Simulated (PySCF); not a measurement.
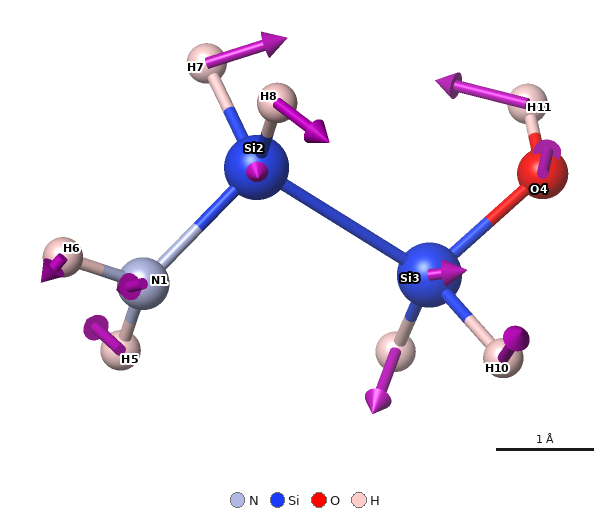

This is a relaxation of Si2NH7O. The starting structure is drawn; purple arrows show the displacements, 5 times their true length. The two geometries are superimposed by the best rigid fit.

A ball-and-stick model, seen at a tilt.

The start comes from GFN2-xTB.

These are results of PBE0-D3(BJ)/def2-SVP geometry optimisation, gas phase in PySCF 2.14.0, density-fitted response routines, not measurements. 

Question: Atoms of which element are displaced furthest, and by how much?

Answer: Hydrogen: up to 0.22 Å, against 0.15 Å for oxygen.

Question: What happened in the run?

Answer: An H atom moves most after the best rigid fit: 0.22 Å. By element the largest moves are H 0.22 Å, O 0.15 Å, N 0.09 Å, Si 0.08 Å. Among the contacts that change: Si–Si 2.296 → 2.350 Å, O–Si 1.634 → 1.675 Å, H–Si 1.460 → 1.490 Å, H–Si 1.476 → 1.504 Å. Bond angles that change, for instance: O–Si–H 99.3° → 106.1°, Si–O–H 122.3° → 115.7°, Si–Si–H 113.1° → 107.6°. The energy falls by 5.15 kcal/mol in 9 geometry steps. Largest force component: 1 eV/Å at the start, 0.011 eV/Å at the end.

Cost: the PBE0-D3(BJ)/def2-SVP geometry optimisation behind this (11 atoms in its input) took 29 s of wall time on one thread (processor not recorded).
